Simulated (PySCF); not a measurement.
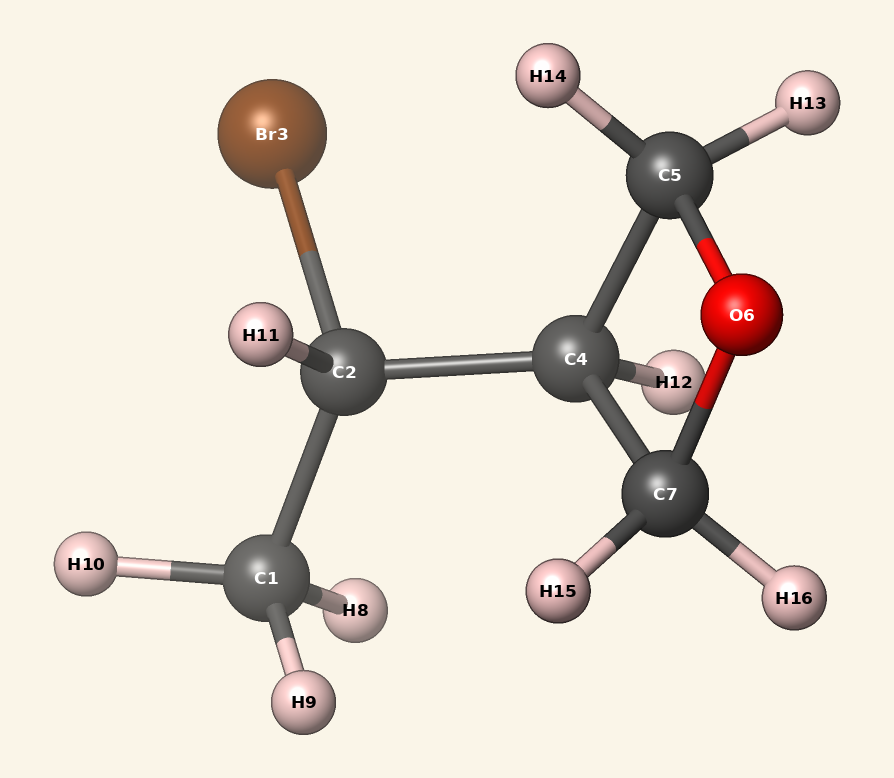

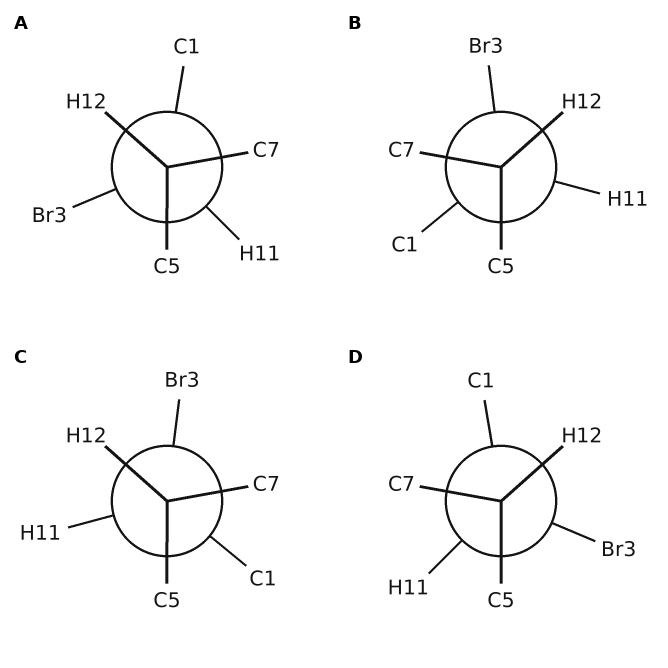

Distant atoms are faded towards the background colour. Bonds that would overlap in a projection are set slightly apart. Geometry: a frame of a GFN2-xTB molecular-dynamics simulation, not a minimum.

> Which Newman projection shows the view along C4–C2, with C4 in front?

A. The torsion angle C5–C4–C2–Br3 is 67°, synclinal (gauche).

Time and hardware: the PBE0/pcSseg-1 NMR shielding run behind this (16 atoms in its input) took 76 s (wall time) on one thread (processor not recorded).
